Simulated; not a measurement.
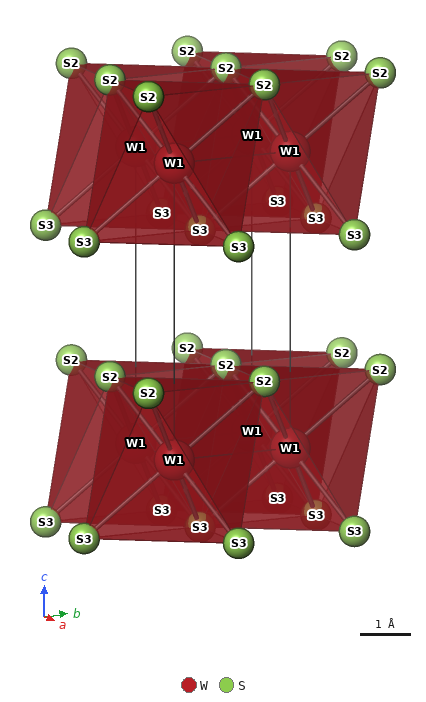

Figure 1. The structure as given in the input (polyhedral view of the cell of the calculation, seen slightly off an axis; polyhedra are completed across the faces of the cell; atoms are numbered from 1 in the order of the input).

## What a change does: single-point calculation on WS$_{2}$

System: WS$_{2}$ (P-3m1, 3 atoms in the cell).
Method of run 1: DFT, PBE, plane waves, PAW, no spin polarisation.

The structure was built on a prototype by a generator. The geometry comes from this level: r2scan-rvv10. Text and figures count atoms from 1; the logs count them from 0 in places.

## Input file, run 1
```yaml
crystal:
  lattice:
    - [3.2287644061, 0.0, 0.0]
    - [-1.6143822031, 2.7961919985, 0.0]
    - [0.0, 0.0, 5.9936451124]
  atoms:
    - { symbol: W, position: [0.0, 0.0, 0.0] }
    - { symbol: S, position: [0.3333333333, 0.6666666667, 0.2566832689] }
    - { symbol: S, position: [0.6666666667, 0.3333333333, 0.7433167311] }
kpoints:
  mp_grid: { grid: [6, 6, 4] }
hamiltonian:
  xc: pbe
scf:
  occupations: { method: fermi_dirac, width: 0.02 }
  n_extra_bands: 4
  mixing: { preconditioner: none }
output:
  forces: true
  stress: true
  eigenvalues: true
```

Command:
```bash
dft run input.yaml --threads 4 --pin off --max-ram 3686MiB --backend cpu --events-out ev --progress --plain --runs-dir out
```

Hardware: 4 threads of Arm Neoverse V1, 24 GiB of memory available, shared host.

## Output, shortened to warnings, some set-up lines, iterations and results (run 1)
```
Basis set: ecut = 420 eV, 1077 PW (Γ), exchange–correlation on 48×48×90 points (8 copies of the dense FFT grid, shifted against one another)
Symmetry: 12 space group operations
k-points: 24 of 144
Initial density: superposition of atomic densities (neutral atoms: chi_scale 0, normalization atom), corrected by the library's trained network
[...]
SCF iter   1: F=—  HF=-12190.541229 eV  |F-HF|=—  |Δ(HF+E_count)|=         —  Δρ=4.35e-3  dr2=1.27e-2  ethr=1.77e-3  ⟨swp⟩=6.0  Hψ=2381  notcnv=0
SCF iter   2: F=—  HF=-12190.542887 eV  |F-HF|=—  |Δ(HF+E_count)|=   1.66e-3  Δρ=3.92e-3  dr2=2.84e-2  ethr=4.89e-5  ⟨swp⟩=3.3  Hψ=910  notcnv=0  defer=2
SCF iter   3: F=—  HF=-12190.539199 eV  |F-HF|=—  |Δ(HF+E_count)|=   3.69e-3  Δρ=1.80e-3  dr2=3.53e-3  ethr=4.89e-5  ⟨swp⟩=3.0  Hψ=707  notcnv=0  defer=2
SCF iter   4: F=—  HF=-12190.539034 eV  |F-HF|=—  |Δ(HF+E_count)|=   1.66e-4  Δρ=5.89e-4  dr2=2.16e-4  ethr=1.36e-5  ⟨swp⟩=1.3  Hψ=427  notcnv=0  defer=2
SCF iter   5: F=—  HF=-12190.539104 eV  |F-HF|=—  |Δ(HF+E_count)|=   7.04e-5  Δρ=1.47e-4  dr2=5.21e-6  ethr=8.30e-7  ⟨swp⟩=2.2  Hψ=554  notcnv=0  defer=2
SCF iter   6: F=—  HF=-12190.539064 eV  |F-HF|=—  |Δ(HF+E_count)|=   3.99e-5  Δρ=1.35e-5  dr2=8.35e-8  ethr=3.85e-10  ⟨swp⟩=5.2  Hψ=2241  notcnv=0
SCF iter   7: F=-12190.539064 eV  HF=-12190.539064 eV  |F-HF|=2.07e-9  |Δ(HF+E_count)|=   6.20e-8  Δρ=2.70e-6  dr2=2.40e-9  ethr=3.21e-10  ⟨swp⟩=3.0  Hψ=1542  notcnv=0
SCF 1 converged in 7 iterations: F = -12190.539064 eV  dr2 = 2.40e-9
SCF converged after 7 iterations
Free energy (F): -12190.539064 eV
Harris-Foulkes:  -12190.539064 eV  (|F-HF|=2.07e-9)
Internal energy: -12190.538309 eV  (E = F + TS)
E sigma→0 (E₀):  -12190.538687 eV
Entropy (-TS):   -0.000755 eV (-0.252 meV/atom)
Fermi energy:    11.658105 eV
--- Per-component energies (eV) ---
  E_band       = -192.142580
  E_kinetic    = 665.946312
  E_local      = -1678.938966  (includes V_loc(G=0)·N_el)
  E_nonlocal   = 57.653530
  E_hartree    = 656.412526
  E_xc         = -461.743941
  E_vxc        = -414.500115  (∫ρ·V_xc dr)
  E_paw        = -9763.173370  (= ΣΔE_a)
  E_vpaw       = -135.129582  (= ΣTr[D̂ρ^β])
  E_aug_tail   = -0.000060  (compensation charges beyond the density's cutoff)
  E_ewald      = -1666.694341
  E_smearing   = -0.000755  (= −TS)
  E_closure    = -0.000000  (closes the sum)
  Σ components = -12190.539064   (vs F -12190.539064, Δ=0.00e0)
--- Forces (eV/Å), atoms counted from 1 ---
  atom   1  W     -0.00000000     0.00000000     0.00000000
  atom   2  S     -0.00000000     0.00000000     0.26521738
  atom   3  S      0.00000000    -0.00000000    -0.26521738
  max |Σ_I F_I| component: 1.85e-17 eV/Å
--- Stress (GPa, compression-positive) ---
        2.028264      -0.000000       0.000000
        0.000000       2.028264      -0.000000
        0.000000       0.000000       5.228554
  P = ⅓ Tr σ = 3.0950 GPa (30.950 kbar)
```

The input of run 2 differs as follows (lines with − go, lines with + come):
```diff
-  mp_grid: { grid: [6, 6, 4] }
+  mp_grid: { grid: [5, 5, 5] }
-  mixing: { preconditioner: none }
```

Predict how the results change.

The free energy of run 2 is 6.8 meV per atom higher, which comes mainly from the change of mesh; a solver setting shouldn't move a converged energy. The pressure goes from 3.10 to 2.78 GPa. The largest force goes from 0.265 to 0.235 eV/Å. The SCF takes 6 iterations against 7. The irreducible k-points go from 24 to 19.

## Output, shortened to warnings, some set-up lines, iterations and results (run 2)
```
Basis set: ecut = 420 eV, 1077 PW (Γ), exchange–correlation on 48×48×90 points (8 copies of the dense FFT grid, shifted against one another)
Symmetry: 12 space group operations
k-points: 19 of 125
Initial density: superposition of atomic densities (neutral atoms: chi_scale 0, normalization atom), corrected by the library's trained network
[...]
SCF iter   1: F=—  HF=-12190.519647 eV  |F-HF|=—  |Δ(HF+E_count)|=         —  Δρ=4.09e-3  dr2=6.65e-3  ethr=1.77e-3  ⟨swp⟩=6.1  Hψ=1906  notcnv=0
SCF iter   2: F=—  HF=-12190.519161 eV  |F-HF|=—  |Δ(HF+E_count)|=   4.86e-4  Δρ=1.42e-3  dr2=2.03e-3  ethr=2.56e-5  ⟨swp⟩=2.2  Hψ=714  notcnv=0
SCF iter   3: F=—  HF=-12190.518773 eV  |F-HF|=—  |Δ(HF+E_count)|=   3.88e-4  Δρ=2.93e-4  dr2=5.22e-5  ethr=7.82e-6  ⟨swp⟩=2.1  Hψ=456  notcnv=0
SCF iter   4: F=—  HF=-12190.518726 eV  |F-HF|=—  |Δ(HF+E_count)|=   4.74e-5  Δρ=1.10e-4  dr2=7.67e-6  ethr=2.01e-7  ⟨swp⟩=2.0  Hψ=494  notcnv=0
SCF iter   5: F=—  HF=-12190.518725 eV  |F-HF|=—  |Δ(HF+E_count)|=   1.06e-6  Δρ=2.01e-5  dr2=1.46e-7  ethr=2.95e-8  ⟨swp⟩=2.0  Hψ=481  notcnv=0
SCF iter   6: F=-12190.518725 eV  HF=-12190.518725 eV  |F-HF|=5.20e-9  |Δ(HF+E_count)|=   7.53e-8  Δρ=4.08e-6  dr2=3.76e-9  ethr=3.85e-10  ⟨swp⟩=5.9  Hψ=1448  notcnv=0
SCF 1 converged in 6 iterations: F = -12190.518725 eV  dr2 = 3.76e-9
SCF converged after 6 iterations
Free energy (F): -12190.518725 eV
Harris-Foulkes:  -12190.518725 eV  (|F-HF|=5.20e-9)
Internal energy: -12190.516884 eV  (E = F + TS)
E sigma→0 (E₀):  -12190.517804 eV
Entropy (-TS):   -0.001841 eV (-0.614 meV/atom)
Fermi energy:    11.438695 eV
--- Per-component energies (eV) ---
  E_band       = -192.070979
  E_kinetic    = 665.831703
  E_local      = -1678.913611  (includes V_loc(G=0)·N_el)
  E_nonlocal   = 57.665634
  E_hartree    = 656.452798
  E_xc         = -461.680316
  E_vxc        = -414.423360  (∫ρ·V_xc dr)
  E_paw        = -9763.178690  (= ΣΔE_a)
  E_vpaw       = -135.136462  (= ΣTr[D̂ρ^β])
  E_aug_tail   = -0.000060  (compensation charges beyond the density's cutoff)
  E_ewald      = -1666.694341
  E_smearing   = -0.001841  (= −TS)
  E_closure    = 0.000000  (closes the sum)
  Σ components = -12190.518725   (vs F -12190.518725, Δ=0.00e0)
--- Forces (eV/Å), atoms counted from 1 ---
  atom   1  W      0.00000000    -0.00000000     0.00000000
  atom   2  S     -0.00000000     0.00000000     0.23489880
  atom   3  S      0.00000000    -0.00000000    -0.23489880
  max |Σ_I F_I| component: 1.33e-31 eV/Å
--- Stress (GPa, compression-positive) ---
        2.504545       0.000000       0.000000
        0.000000       2.504545      -0.000000
        0.000000      -0.000000       3.326817
  P = ⅓ Tr σ = 2.7786 GPa (27.786 kbar)
```

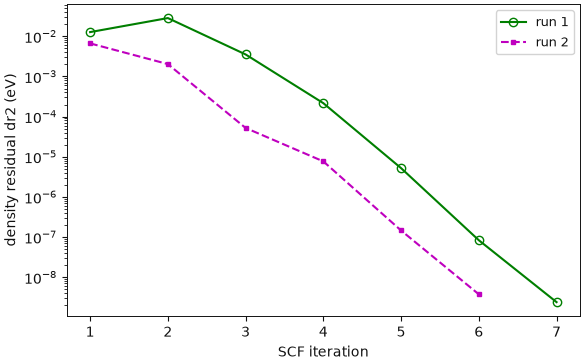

Figure 2. Convergence of the two runs: density residual dr2 against the SCF iteration. Run 1 takes 7 iterations in all, and run 2 takes 6.

## The two runs side by side

```tsv
quantity	run 1	run 2
outcome	converged	converged
free energy per atom (eV)	−4063.5130	−4063.5062
energy per atom, smearing taken to zero (eV)	−4063.5129	−4063.5059
gap on the mesh (eV)	0.00	0.00
pressure (GPa)	3.10	2.78
largest force (eV/Å)	0.265	0.235
SCF iterations	7	6
irreducible k-points	24	19
plane waves at Γ	1077	1077
```

For both runs: Spin–orbit coupling is left out, which matters for W.

Run times: of two timed runs behind this (inputs of 3 atoms), the shorter needed 0.45 s of wall time and the longer 0.57 s, on 4 threads of Arm Neoverse V1. The machines were shared, and the program was a development build.
